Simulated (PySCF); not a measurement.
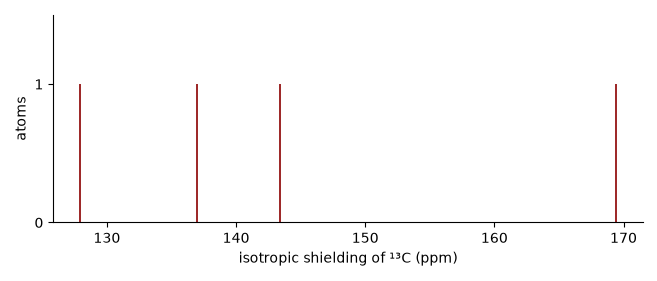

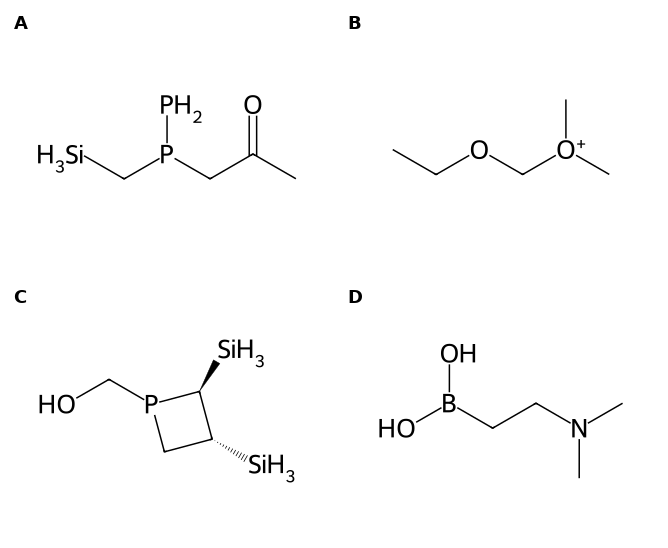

The sticks are computed shieldings of one of the molecules, for one fixed geometry (GFN2-xTB) with near-equal lines merged to their mean. Low shielding means a high chemical shift. Method: GIAO PBE0/pcSseg-1 NMR shielding, non-relativistic, gas phase (PySCF 2.14.0).

### Which molecule gives this pattern?

D, `CN(C)CCB(O)O`. Its 4 C atoms give lines at 127.9, 137.0, 143.4, 169.4 ppm.

The geometry is semi-empirical. Around B such bond lengths and angles can be off by a tenth of an ångström or more and by several degrees, and values that hang on the shape move with them.

Run times: 4 timed runs behind this (PBE0/pcSseg-1 NMR shielding) took 16 to 58 s of wall time each, on one thread of various AMD EPYC and Intel Xeon processors. Shared hosts.
